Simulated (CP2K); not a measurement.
# SnHSBr (SMILES [SH][Sn][Br]): PM3

What is the vertical singlet–triplet gap of SnHSBr at PM3? 

The calculation is run with CP2K 2026.2.

1 further run of the same task is left out (it didn't finish).

### Step 1. The molecule

SnHSBr: 4 atoms, total charge 0, spin state singlet. SMILES: `[SH][Sn][Br]`. Geometry: a GFN2-xTB relaxation, a rough one for these elements and not checked as a minimum.

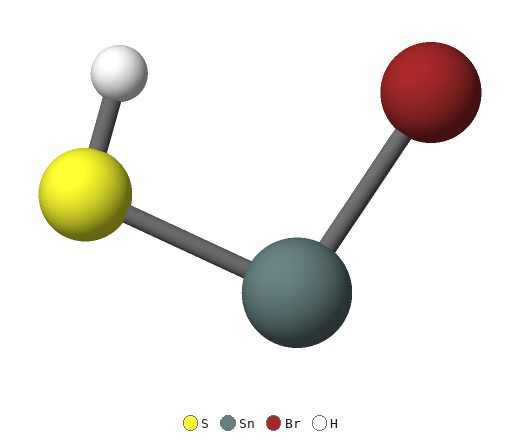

The structure, seen from a chosen angle (sulfur yellow, tin teal, bromine red, hydrogen white).

### Step 2. Energy and forces at PM3

Contents of qs.inp:

```
&FORCE_EVAL
  METHOD QUICKSTEP
  &DFT
    CHARGE 0
    MULTIPLICITY 1
    &QS
      METHOD PM3
      EPS_DEFAULT 1.0E-10
      &SE
        &COULOMB
          CUTOFF [angstrom] 50
          RC_RANGE [angstrom] 0
        &END
        &EXCHANGE
          CUTOFF [angstrom] 50
          RC_RANGE [angstrom] 0
        &END
      &END
    &END
    &POISSON
      PERIODIC NONE
      POISSON_SOLVER ANALYTIC
    &END
    ! self-consistent field
    &SCF
      SCF_GUESS ATOMIC
      EPS_SCF 1.0E-06
      MAX_SCF 50
      &OT ON
        MINIMIZER DIIS
        PRECONDITIONER FULL_SINGLE_INVERSE
      &END
      &OUTER_SCF
        EPS_SCF 1.0E-06
        MAX_SCF 8
      &END
    &END
    &PRINT
      &MOMENTS
        PERIODIC F
        REFERENCE COM
        MAX_MOMENT 1
      &END
      &MO_CUBES
        NLUMO 3
        NHOMO -1
        WRITE_CUBE F
      &END
      &HIRSHFELD OFF
      &END
    &END
  &END
  &SUBSYS
    &CELL
      ABC [angstrom] 13.8 15.2 13.9
      PERIODIC NONE
    &END
    &COORD
      S      6.787945     9.183500     6.005900
      Sn     5.985305     6.868290     6.218470
      Br     7.687675     6.016500     7.894100
      H      7.814695     9.131710     6.840610
    &END
  &END
  &PRINT
    &FORCES ON
    &END
  &END
&END
&GLOBAL
  PROJECT_NAME qs
  RUN_TYPE ENERGY_FORCE
  PRINT_LEVEL MEDIUM
&END
```

On the command line:

```sh
OMP_NUM_THREADS=1 cp2k.psmp -i qs.inp -o qs.out
```

Log:

```text
CP2K| version string:                                       CP2K version 2026.2
[...]
 GLOBAL| Method name                                                        CP2K
[...]
 GLOBAL| Run type                                                   ENERGY_FORCE
[...]
                             - Atoms:                                          4
[...]
                             - Spherical basis functions:                     13
[...]
 Number of electrons:                                                         18
[...]
     1 OT DIIS     0.80E-01    0.0     0.33365226       -22.1746753482 -2.22E+01
[...]
    15 OT DIIS     0.80E-01    0.0     0.00000057       -23.4551095900 -4.30E-11
  *** SCF run converged in    15 steps ***
  Core-core repulsion energy [eV]:                            515.91032262824069
  Core Hamiltonian energy [eV]:                             -1061.84518443699108
  Two-electron integral energy [eV]:                         -184.62225728609360
  Electronic energy [eV]:                                   -1154.15631308003776
  Total energy [eV]:                                         -638.24599045179718
  Atomic reference energy [eV]:                               637.38391330695026
  Heat of formation [kcal/mol]:                               -19.87997280861563
[...]
 SE_DIPOLE| Moment [Debye]          2.94537574       0.16786531       2.30009123
 SE_DIPOLE| Derivative [a.u.]       0.00000000       0.00000000       0.00000000
 *** WARNING in qs_scf_post_se.F:140 :: Printing of MO cube files not ***
 *** implemented for Semi-Empirical method.                           ***
 ENERGY| Total FORCE_EVAL ( QS ) energy [hartree]            -23.455109590030226
 FORCES| Atomic forces [hartree/bohr]
 FORCES|   Atom     x               y               z               |f|
 FORCES|      1  2.33213263E-03 -3.03505510E-03  2.92754257E-03   4.81880769E-03
 FORCES|      2  1.07501724E-02 -7.73717659E-03  1.14848852E-02   1.75309069E-02
 FORCES|      3 -1.30431090E-02  6.69336713E-03 -1.29177251E-02   1.95394851E-02
 FORCES|      4 -3.91960718E-05  4.07886456E-03 -1.49470270E-03   4.34428459E-03
 FORCES| Sum     0.00000000E+00 -5.55111512E-17 -3.74700271E-16
 FORCES| Total atomic force                                       3.78789890E-16
[...]
```

Wall time 1.2 s (1 thread of Arm Neoverse N1, shared host); peak memory 0.14 GiB.

### Step 3. The triplet, same level

Contents of mol.inp:

```
&FORCE_EVAL
   METHOD Quickstep
   &DFT
      MULTIPLICITY 3
      SPIN_POLARIZED T
      &QS
         METHOD PM3
         EPS_DEFAULT 1.0E-10
         &SE
            &COULOMB
               CUTOFF [angstrom] 50
               RC_RANGE [angstrom] 0
            &END COULOMB
            &EXCHANGE
               CUTOFF [angstrom] 50
               RC_RANGE [angstrom] 0
            &END EXCHANGE
         &END SE
      &END QS
      &POISSON
         PERIODIC NONE
         POISSON_SOLVER ANALYTIC
      &END POISSON
      &SCF
         SCF_GUESS ATOMIC
         EPS_SCF 1.0E-06
         MAX_SCF 150
         ADDED_MOS 4
         &DIAGONALIZATION
            ALGORITHM STANDARD
         &END DIAGONALIZATION
         &MIXING
            METHOD DIRECT_P_MIXING
            ALPHA 0.4
         &END MIXING
      &END SCF
      ! extra output
      &PRINT
         &MOMENTS
            PERIODIC F
            REFERENCE COM
            MAX_MOMENT 1
         &END MOMENTS
         &MO ON
            ENERGIES T
            OCCUPATION_NUMBERS T
            NDIGITS 6
            &EACH
               QS_SCF 0
            &END EACH
            ADD_LAST NUMERIC
         &END MO
         &HIRSHFELD OFF
         &END HIRSHFELD
      &END PRINT
   &END DFT
   &SUBSYS
      &CELL
         ABC 13.8 15.2 13.9
         PERIODIC NONE
      &END CELL
      &COORD
         S      6.787945     9.183500     6.005900
         Sn     5.985305     6.868290     6.218470
         Br     7.687675     6.016500     7.894100
         H      7.814695     9.131710     6.840610
      &END COORD
   &END SUBSYS
   ! extra output
   &PRINT
      &FORCES ON
      &END FORCES
   &END PRINT
&END FORCE_EVAL
&GLOBAL
   PROJECT_NAME mol
   RUN_TYPE ENERGY_FORCE
   PRINT_LEVEL MEDIUM
&END GLOBAL
```

On the command line:

```sh
OMP_NUM_THREADS=1 cp2k.psmp -i mol.inp > mol.out 2>&1
```

Log:

```text
CP2K| version string:                                       CP2K version 2026.2
[...]
 GLOBAL| Method name                                                        CP2K
[...]
 GLOBAL| Run type                                                   ENERGY_FORCE
[...]
 *** WARNING in qs_environment.F:2210 :: More added MOs requested than     ***
 *** available. The full set of unoccupied MOs will be used. Use           ***
 *** 'ADDED_MOS -1' to always use all available MOs and to get rid of this ***
[...]
                             - Atoms:                                          4
[...]
                             - Spherical basis functions:                     13
[...]
 Number of electrons:                                                         10
[...]
     1 P_Mix/Diag. 0.40E+00    0.0     0.46494108       -21.7368781555 -2.17E+01
[...]
    64 DIIS/Diag.  0.17E-05    0.0     0.00000070       -23.3623051195 -2.79E-11
  *** SCF run converged in    64 steps ***
  Core-core repulsion energy [eV]:                            515.91032262824069
  Core Hamiltonian energy [eV]:                             -1044.25533943878486
  Two-electron integral energy [eV]:                         -214.75127113852344
  Electronic energy [eV]:                                   -1151.63097500804656
  Total energy [eV]:                                         -635.72065237980587
  Atomic reference energy [eV]:                               637.38391330695026
  Heat of formation [kcal/mol]:                                38.35571120625765
[...]
 SE_DIPOLE| Moment [Debye]          2.64190964      -1.22133942       2.56960180
 SE_DIPOLE| Derivative [a.u.]       0.00000000       0.00000000       0.00000000
 ENERGY| Total FORCE_EVAL ( QS ) energy [hartree]            -23.362305119452991
 FORCES| Atomic forces [hartree/bohr]
 FORCES|   Atom     x               y               z               |f|
 FORCES|      1 -8.41264453E-03 -1.16685332E-02 -2.49182804E-03   1.45991939E-02
 FORCES|      2  1.80495975E-02  1.47814158E-02  9.01618640E-03   2.50113942E-02
 FORCES|      3 -8.47693983E-03 -1.41390416E-03 -6.28819772E-03   1.06488997E-02
 FORCES|      4 -1.16001315E-03 -1.69897850E-03 -2.36160633E-04   2.07073183E-03
 FORCES| Sum     1.11022302E-16 -1.66533454E-16 -5.55111512E-17
 FORCES| Total atomic force                                       2.07703709E-16
[...]
```

Run time: 0.65 s. Hardware: 1 thread of Arm Neoverse N1, shared host; peak memory 0.14 GiB.

### Step 4. Outcome

Level: PM3.

| quantity | value |
| --- | --- |
| singlet: total energy | -23.45511 Eh |
| singlet: dipole moment | 3.74 D |
| singlet: heat of formation at this unrelaxed shape | -19.9 kcal/mol |
| singlet: largest force on an atom | 1.005 eV/Å |
| triplet: total energy | -23.36231 Eh |
| triplet: dipole moment | 3.88 D |
| triplet: HOMO energy (highest over α and β) | -7.98 eV |
| triplet: LUMO energy (lowest over α and β) | -3.95 eV |
| triplet: heat of formation at this unrelaxed shape | 38.4 kcal/mol |
| triplet: largest force on an atom | 1.286 eV/Å |
| vertical energy of the triplet above the singlet | 2.525 eV |

At this shape the triplet lies 2.53 eV (58 kcal/mol) above the singlet. The largest force (singlet) is 1.00 eV/Å: the shape isn't a stationary point for this species at this level.
